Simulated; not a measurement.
# Calculations on Si$_{2}$NH$_{9}$

Part 1: Relaxation

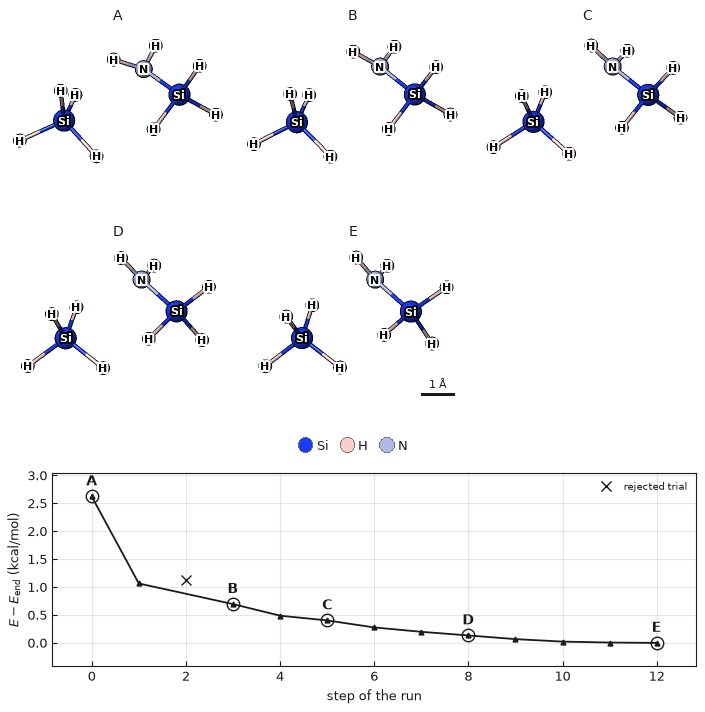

Frames of a relaxation of Si$_{2}$NH$_{9}$, marked on the history of the run. Style: ball-and-stick. Shown from a free direction.

The run was meant to prepare an end point of a later path (reaction) calculation, from a guessed geometry; whether the relaxed structure still is that end point isn't judged here.

Theory: RKS PBE0-D4/6-31G* in the program.

Input file:
```yaml
crystal:
  periodic: [false, false, false]
  atoms:
    - { symbol: Si, position_ang: [0.395306, 0.051071, -0.17546] }
    - { symbol: H, position_ang: [0.330377, -0.579449, 1.157114] }
    - { symbol: H, position_ang: [1.81942, 0.003349, -0.623819] }
    - { symbol: H, position_ang: [-0.050529, 1.472304, -0.131731] }
    - { symbol: H, position_ang: [-0.410573, -0.746153, -1.143238] }
    - { symbol: "N", position_ang: [-2.263907, -0.187104, 1.239857] }
    - { symbol: H, position_ang: [-2.966303, -0.798125, 0.840129] }
    - { symbol: Si, position_ang: [-2.778528, 1.165858, 2.205472] }
    - { symbol: H, position_ang: [-3.502306, 0.835992, 3.475182] }
    - { symbol: H, position_ang: [-1.549184, 1.920222, 2.575107] }
    - { symbol: H, position_ang: [-3.684689, 2.008807, 1.376508] }
    - { symbol: H, position_ang: [-1.478884, -0.746672, 1.612278] }
basis:
  gaussian: { orbitals: "6-31G*" }
hamiltonian:
  xc: pbe0
  dispersion: d4
relax:
  f_tol: 0.03
  max_steps: 50
```

Launched with:
```bash
dft run input.yaml --threads 1 --pin off --max-ram 2048MiB --backend cpu --events-out ev --progress --plain --runs-dir out
```

Q: Describe the path.

A: After 11 accepted moves (12 points after the start) the energy has fallen by 2.62 kcal/mol. The largest force component goes from 0.9 to 0.03 eV/Å. The line search rejected the trial step at point 2 of the run, counted from 0. The atom that moves furthest after the best rigid fit is H11 (0.71 Å). By element the largest moves are H 0.71 Å, N 0.24 Å, Si 0.11 Å. Near-neighbour distances that change, for instance: N6–H12 1.033 → 1.013 Å, Si1–H2 1.476 → 1.487 Å, Si1–H4 1.490 → 1.486 Å. Cost: 39 s on 1 thread of Arm Neoverse V2, on a shared host, peak memory 0.14 GiB. From step 0 to 3: H12 moves most (0.28 Å), energy −1.93 kcal/mol. From step 3 to 5: H12 moves most (0.22 Å), energy −0.29 kcal/mol. From step 5 to 8: H11 moves most (0.33 Å), energy −0.27 kcal/mol. From step 8 to 12: H11 moves most (0.19 Å), energy −0.13 kcal/mol.

```
step  E − E(0), kcal/mol  largest force component, eV/Å      note
   0                0.00                         0.9037          
   1               -1.56                         0.3555          
   2               -1.50                         0.8360  rejected
   3               -1.93                         0.1305          
   4               -2.14                         0.0890          
   5               -2.22                         0.2027          
   6               -2.35                         0.2792          
   7               -2.42                         0.0515          
   8               -2.49                         0.1217          
   9               -2.56                         0.0943          
  10               -2.60                         0.0206          
  11               -2.62                         0.0340          
  12               -2.62                         0.0299
```

Part 2: Relaxation

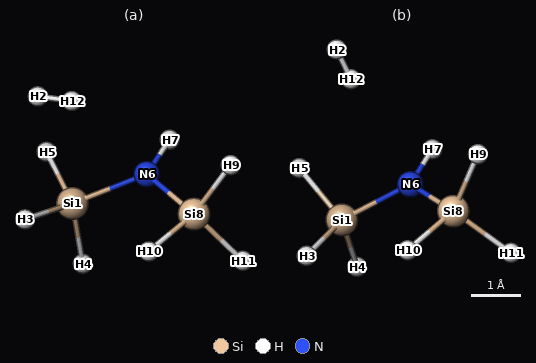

The structure of Si2NH9 before (left) and after (right) a relaxation, at one scale.

The picture is a ball-and-stick view, seen at a tilt.

The run was meant to prepare an end point of a later path (reaction) calculation, from a guessed geometry; whether the relaxed structure still is that end point isn't judged here.

The calculation used an electronic-structure code, RKS PBE0-D4/6-31G*.

Input file:
```yaml
crystal:
  periodic: [false, false, false]
  atoms:
    - { symbol: Si, position_ang: [-0.51446, 0.272826, -0.16088] }
    - { symbol: H, position_ang: [0.4015, -1.380357, 1.726809] }
    - { symbol: H, position_ang: [0.644698, 0.869663, 0.549361] }
    - { symbol: H, position_ang: [-0.852739, 1.17042, -1.303936] }
    - { symbol: H, position_ang: [-0.17181, -1.06709, -0.708471] }
    - { symbol: "N", position_ang: [-1.88876, 0.076363, 0.964407] }
    - { symbol: H, position_ang: [-2.460841, -0.741638, 0.783431] }
    - { symbol: Si, position_ang: [-2.609945, 1.321543, 1.935419] }
    - { symbol: H, position_ang: [-3.213779, 0.71282, 3.155039] }
    - { symbol: H, position_ang: [-1.524774, 2.26615, 2.318686] }
    - { symbol: H, position_ang: [-3.683129, 2.105451, 1.252371] }
    - { symbol: H, position_ang: [-0.26576, -1.206051, 1.895164] }
basis:
  gaussian: { orbitals: "6-31G*" }
hamiltonian:
  xc: pbe0
  dispersion: d4
relax:
  f_tol: 0.03
  max_steps: 50
output:
  orbitals: {}
```

Launched with:
```bash
dft run input.yaml --threads 1 --pin off --max-ram 2048MiB --backend cpu --events-out ev --progress --plain --runs-dir out
```

### Summarise the run.

After 18 accepted moves (19 points after the start) the energy has fallen by 21.4 kJ/mol. Largest force component: 1.5 eV/Å at the start, 0.016 eV/Å at the end. The line search rejected the trial step at point 7 of the run, counted from 0. The forces were under the threshold at step 15 (counted from 0), but the run went on from there. The atom that moves furthest after the best rigid fit is H2 (1.35 Å). By element the largest moves are H 1.35 Å, Si 0.39 Å, N 0.30 Å. Some distances before and after: Si1–N6 1.787 → 1.739 Å, H2–H12 0.710 → 0.745 Å. Bond angles that change, for instance: H3–Si1–N6 110.1° → 107.5°, H4–Si1–N6 112.0° → 114.1°. Among other motions, groups turn about Si1–N6 by about 25°.

Limits of the set-up: the start holds two separate molecules, 2.3 Å apart at their closest, whose relative position is a soft coordinate.

Part 3: Path

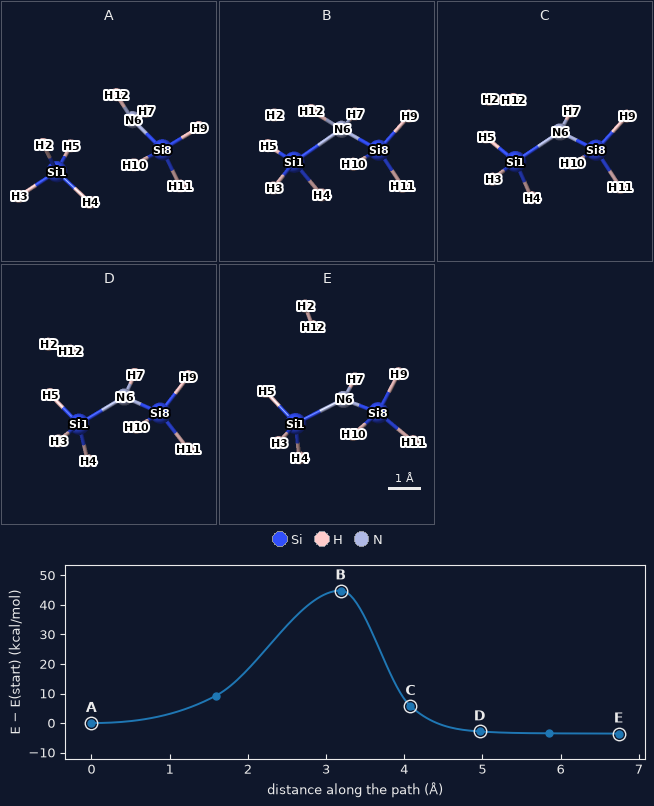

A nudged-elastic-band calculation for Si2NH9, made up at the start of SiH₄ and SiNH5. Images are numbered from 0 (start) to 6 (end). Frames A to E are images 0, 2, 3, 4, 6. The picture is a ball-and-stick view, seen at a tilt.

All numbers below come from RKS PBE0-D4/6-31G* in the program. Settings: 5 movable images; climbing image; force threshold 0.05 eV/Å; iteration limit 60; starting path through a guess of the saddle point.

Q: Describe the mechanism and the energy profile.

A: The energy climbs by 44.9 kcal/mol to image 2 and then falls by 48.4 kcal/mol, so the end point sits at −3.6 kcal/mol. Breaking: N6–H12 (1.01 → 1.21 at the top → 2.76 Å), Si1–H2 (1.49 → 1.88 at the top → 4.16 Å). Forming: H2–H12 (2.80 → 1.17 at the top → 0.75 Å), Si1–N6 (3.04 → 1.91 at the top → 1.74 Å). The band converged in 25 iterations, with a climbing image at the top. At the top, the vibrational analysis gives one imaginary mode (1429i cm⁻¹), as a transition state must have.

Limits of the set-up: the start holds two separate molecules, 2.8 Å apart at their closest, whose relative position is a soft coordinate.

Cost: 6.3 min on 1 thread of Arm Neoverse V2, with other jobs on the host, peak memory 0.14 GiB.
